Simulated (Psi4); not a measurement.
# doublet [C4H4]+: levels of theory compared

We compute a comparison of 3 runs (UHF/cc-pVDZ, UB3LYP/cc-pVDZ, UCCSD/cc-pVDZ) of doublet [C4H4]+. 

Program for the calculation: Psi4 1.11.

## Step 1: The system as given

[C4H4]+: 8 atoms, total charge +1, spin state doublet. As SMILES of the parent species, `C#CC=C`. The shape is that of a PBE0-D4/def2-TZVP optimisation. That shape belongs to the parent species and isn't relaxed for this state.

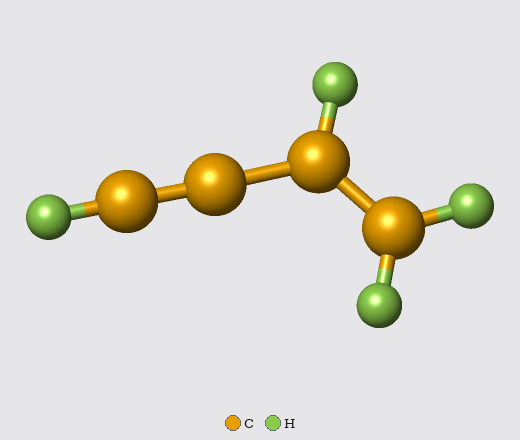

Viewed from a chosen angle; carbon amber, hydrogen green.

## Step 2: A single-point energy at UHF/cc-pVDZ (run 1)

Input file input.json:

```json
{
  "schema_name": "qcschema_input",
  "schema_version": 1,
  "molecule": {
    "schema_name": "qcschema_molecule",
    "schema_version": 2,
    "symbols": ["C", "C", "C", "C", "H", "H", "H", "H"],
    "geometry": [-2.06246599, 2.98614522, -1.69005766, -0.65074609, 1.57981104, -0.5954527, 1.05316327, -0.01885947, 0.71607392, 0.84589811, -2.52516543, 0.82000886, -3.32075903, 4.21633803, -2.66334221, 2.60729293, 0.91791557, 1.67866261, 2.21026147, -3.64579192, 1.85433155, -0.68264467, -3.51037415, -0.12020548],
    "molecular_charge": 1,
    "molecular_multiplicity": 2,
    "fix_symmetry": "c1",
    "fix_com": true,
    "fix_orientation": true
  },
  "driver": "energy",
  "model": {
    "method": "hf",
    "basis": "cc-pVDZ"
  },
  "keywords": {
    "reference": "uhf",
    "puream": true,
    "e_convergence": 1e-09,
    "d_convergence": 1e-08,
    "scf_type": "pk",
    "maxiter": 100,
    "scf_properties": ["MAYER_INDICES", "QUADRUPOLE", "DIPOLE"]
  }
}
```

Command:

```
$ psi4 --qcschema input.json -n 1 --memory 2200MB
```

stdout:

```text
[...]
  Running in c1 symmetry.
[...]
  Nuclear repulsion =   90.450175838232852
[...]
  Multiplicity = 2
[...]
  Nalpha       = 14
  Nbeta        = 13
[...]
    Number of basis functions: 76
[...]
   @UHF iter   1:  -153.36934448318922   -6.94611e-01   2.87188e-03 DIIS/ADIIS
[...]
   @UHF iter  23:  -153.42194846026175   -2.30216e-12   7.13524e-09 DIIS
[...]
   @S^2 Observed:                8.901149513E-01
[...]
    Orbital Energies [Eh]
    ---------------------
    Alpha Occupied:
       1A    -11.534245     2A    -11.529364     3A    -11.527621
       4A    -11.514959     5A     -1.369475     6A     -1.303459
       7A     -1.100134     8A     -0.973611     9A     -0.928702
      10A     -0.879558    11A     -0.782337    12A     -0.740784
      13A     -0.666225    14A     -0.647876
    Alpha Virtual:
      15A     -0.146972    16A     -0.043534    17A      0.026695
      18A      0.033210    19A      0.038408    20A      0.044826
      21A      0.080319    22A      0.208260    23A      0.233140
      24A      0.292154    25A      0.335427    26A      0.399222
[...]
  @UHF Final Energy:  -153.42194846026175
   => Energetics <=
    Nuclear Repulsion Energy =             90.4501758382328518
    One-Electron Energy =                -377.6424280070203281
    Two-Electron Energy =                 133.7703037085257449
    Total Energy =                       -153.4219484602617456
  UHF NO Occupations:
  HONO-2 :   12  A 1.9903717
  HONO-1 :   13  A 1.9406772
[...]
 Multipole Moments:
 ------------------------------------------------------------------------------------
     Multipole            Electronic (a.u.)      Nuclear  (a.u.)        Total (a.u.)
 ------------------------------------------------------------------------------------
 L = 1.  Multiply by 2.5417464519 to convert [e a0] to [Debye]
 Dipole X            :          3.8638327           -4.0707535           -0.2069208
 Dipole Y            :         -9.9149472           10.1096757            0.1947284
 Dipole Z            :          3.5877969           -3.7471190           -0.1593221
 Magnitude           :                                                    0.3257590
 L = 2.  Multiply by 1.3450342976 to convert [e a0^2] to [Debye ang]
 Quadrupole XX       :        -73.4851420           62.1882740          -11.2968680
 Quadrupole XY       :         68.0590001          -73.3266245           -5.2676244
[...]
```

The result, in JSON:

```text
{
 "driver": "energy",
 "model": {
  "method": "hf",
  "basis": "cc-pVDZ"
 },
 "success": true,
 "return_result": -153.42194846026175,
 "properties": {
  "calcinfo_nbasis": 76,
  "calcinfo_nmo": 76,
  "calcinfo_nalpha": 14,
  "calcinfo_nbeta": 13,
  "calcinfo_natom": 8,
  "nuclear_repulsion_energy": 90.45017583823285,
  "return_energy": -153.42194846026175,
  "scf_one_electron_energy": -377.6424280070203,
  "scf_two_electron_energy": 133.77030370852574,
  "scf_dipole_moment": [-0.2069208225426995, 0.19472844405362366, -0.1593220901178034],
  "scf_total_energy": -153.42194846026175,
  "scf_iterations": 23
 }
}
```

Run time: 9 s. Hardware: 1 thread of Intel Xeon at 2.50GHz (Skylake/Cascade Lake), shared host; peak memory 0.27 GiB.

## Step 3: Energy and forces at UB3LYP/cc-pVDZ (run 2)

Input file calc.inp:

```
memory 2.2 GB

molecule molecule1 {
  1 2
  C     -2.06246599     2.98614522    -1.69005766
  C     -0.65074609     1.57981104    -0.59545270
  C      1.05316327    -0.01885947     0.71607392
  C      0.84589811    -2.52516543     0.82000886
  H     -3.32075903     4.21633803    -2.66334221
  H      2.60729293     0.91791557     1.67866261
  H      2.21026147    -3.64579192     1.85433155
  H     -0.68264467    -3.51037415    -0.12020548
  units bohr
  symmetry c1
}

set {
  reference            uks
  puream               true
  e_convergence        1e-09
  d_convergence        1e-08
  scf_type             pk
  dft_radial_points    99
  dft_spherical_points 590
  maxiter              100
}

E, wfn = gradient("b3lyp/cc-pVDZ", return_wfn=True)
oeprop(wfn, "LOWDIN_CHARGES", "MAYER_INDICES", "DIPOLE")
```

Command:

```
$ psi4 -n 1 calc.inp calc.out
```

calc.out:

```text
[...]
  Running in c1 symmetry.
[...]
  Nuclear repulsion =   90.450175838232852
[...]
  Multiplicity = 2
[...]
  Nalpha       = 14
  Nbeta        = 13
[...]
    Number of basis functions: 76
[...]
   @UKS iter   1:  -154.28453246127074   -2.40364e-01   5.71212e-03 DIIS/ADIIS
[...]
   @UKS iter  14:  -154.40247207484688   -5.37170e-12   9.93748e-09 DIIS
[...]
   @S^2 Observed:                7.635420354E-01
[...]
  @UKS Final Energy:  -154.40247207484688
   => Energetics <=
    Nuclear Repulsion Energy =             90.4501758382328518
    One-Electron Energy =                -378.1726869612975293
    Two-Electron Energy =                 151.7690746982510461
    DFT Exchange-Correlation Energy =     -18.4490356500332275
    Empirical Dispersion Energy =           0.0000000000000000
    VV10 Nonlocal Energy =                  0.0000000000000000
    Total Energy =                       -154.4024720748468837
[...]
  -Total Gradient:
     Atom            X                  Y                   Z
    ------   -----------------  -----------------  -----------------
       1        0.034768595453    -0.034151229992     0.026909726801
       2       -0.056815797211     0.059774738912    -0.044365002368
       3        0.008792077255    -0.074934323870     0.013273380429
       4        0.009757793764     0.053466090953     0.001400468880
       5        0.008315066811    -0.008461276234     0.006465586928
       6       -0.005048811848    -0.004771181823    -0.002956111994
       7       -0.005513818233     0.004255263570    -0.004155339642
       8        0.005744703276     0.004822156813     0.003427138169
[...]
 Multipole Moments:
 ------------------------------------------------------------------------------------
     Multipole            Electronic (a.u.)      Nuclear  (a.u.)        Total (a.u.)
 ------------------------------------------------------------------------------------
 L = 1.  Multiply by 2.5417464519 to convert [e a0] to [Debye]
 Dipole X            :         -0.7889790            0.7451945           -0.0437845
 Dipole Y            :          1.6553605           -1.8506709           -0.1953104
 Dipole Z            :         -0.6965945            0.6859619           -0.0106327
 Magnitude           :                                                    0.2004403
[...]
```

It took 73 s on 1 thread of Intel Xeon at 2.50GHz (Skylake/Cascade Lake), shared host; peak memory 1.2 GiB.

## Step 4: A single-point energy at UCCSD/cc-pVDZ (run 3)

Input file c4h4.xyz:

```xyz
8
C4H4
C     -1.091410     1.580200    -0.894340
C     -0.344360     0.836000    -0.315100
C      0.557310    -0.009980     0.378930
C      0.447630    -1.336260     0.433930
H     -1.757270     2.231190    -1.409380
H      1.379720     0.485740     0.888310
H      1.169620    -1.929270     0.981270
H     -0.361240    -1.857610    -0.063610
```

Input file run_ase.py:

```python
import numpy as np
from ase.calculators.psi4 import Psi4
from ase.io import read

mol = read('c4h4.xyz')
calc = Psi4(atoms=mol, method='ccsd', basis='cc-pVDZ', memory='2200MB', num_threads=1, charge=1, multiplicity=2, label='calc', reference='uhf')
calc.psi4.set_options({'puream': True, 'e_convergence': 1e-09, 'd_convergence': 1e-08, 'scf_type': 'pk', 'num_frozen_docc': 4, 'maxiter': 100})
mol.calc = calc

print(f'energy: {mol.get_potential_energy():.6f} eV')
```

Command:

```
$ python run_ase.py
```

calc.dat:

```text
[...]
  Running in c1 symmetry.
[...]
  Nuclear repulsion =   90.450175795155275
[...]
  Multiplicity = 2
[...]
  Nalpha       = 14
  Nbeta        = 13
[...]
    Number of basis functions: 76
[...]
   @UHF iter   1:  -153.36934448369186   -6.94611e-01   2.87188e-03 DIIS/ADIIS
[...]
   @UHF iter  23:  -153.42194846085968   -2.18847e-12   7.13524e-09 DIIS
[...]
   @S^2 Observed:                8.901149535E-01
[...]
    Orbital Energies [Eh]
    ---------------------
    Alpha Occupied:
       1A    -11.534245     2A    -11.529364     3A    -11.527621
       4A    -11.514959     5A     -1.369475     6A     -1.303459
       7A     -1.100134     8A     -0.973611     9A     -0.928702
      10A     -0.879558    11A     -0.782337    12A     -0.740784
      13A     -0.666225    14A     -0.647876
    Alpha Virtual:
      15A     -0.146972    16A     -0.043534    17A      0.026695
      18A      0.033210    19A      0.038408    20A      0.044826
      21A      0.080319    22A      0.208260    23A      0.233140
      24A      0.292154    25A      0.335427    26A      0.399222
[...]
  @UHF Final Energy:  -153.42194846085968
   => Energetics <=
    Nuclear Repulsion Energy =             90.4501757951552747
    One-Electron Energy =                -377.6424279219817208
    Two-Electron Energy =                 133.7703036659667930
    Total Energy =                       -153.4219484608596815
  UHF NO Occupations:
  HONO-2 :   12  A 1.9903717
  HONO-1 :   13  A 1.9406772
[...]
 Multipole Moments:
 ------------------------------------------------------------------------------------
     Multipole            Electronic (a.u.)      Nuclear  (a.u.)        Total (a.u.)
 ------------------------------------------------------------------------------------
 L = 1.  Multiply by 2.5417464519 to convert [e a0] to [Debye]
 Dipole X            :         -0.7801172            0.7451945           -0.0349227
 Dipole Y            :          1.6182441           -1.8506709           -0.2324268
 Dipole Z            :         -0.6869596            0.6859619           -0.0009978
 Magnitude           :                                                    0.2350379
[...]
      * MP2 total energy                      = -153.876891701085952
[...]
      * CCSD total energy                     = -153.922914443516760
```

Standard output:

```text
energy: -4188.455843 eV
```

It took 2.2 min on 1 thread of Intel Xeon at 2.50GHz (Skylake/Cascade Lake), shared host; peak memory 0.47 GiB.

## Step 5: All runs side by side

| run | level | task | integration grid | energy (Eh) | HOMO energy (eV) | LUMO energy (eV) | ⟨S²⟩ | wall time |
| --- | --- | --- | --- | --- | --- | --- | --- | --- |
| 1 | UHF/cc-pVDZ | energy | – | -153.421948 | -17.63 | -7.08 | 0.890 | 9 s |
| 2 | UB3LYP/cc-pVDZ | gradient | 99 radial × 590 angular | -154.402472 | -14.48 | -11.77 | 0.764 | 73 s |
| 3 | UCCSD/cc-pVDZ | energy | – | -153.922914 | -17.63 | -7.08 | 0.890 | 2.2 min |

## Step 6: Summary of results

| quantity | value |
| --- | --- |
| run 3: total energy | -153.92291 Eh |
| run 3: HOMO energy (Hartree–Fock orbitals) (highest over α and β) | -17.63 eV |
| run 3: LUMO energy (Hartree–Fock orbitals) (lowest over α and β) | -7.08 eV |
| run 3: correlation energy (4 core orbitals frozen) | -501.0 mEh |
| run 3: ⟨S²⟩ of the reference determinant | 0.890 |
| run 3: T1 diagnostic | 0.037 |

Spin contamination of the reference: run 1 ⟨S²⟩ = 0.89, run 3 ⟨S²⟩ = 0.89. All runs together took 3.5 min, the longest 2.2 min.
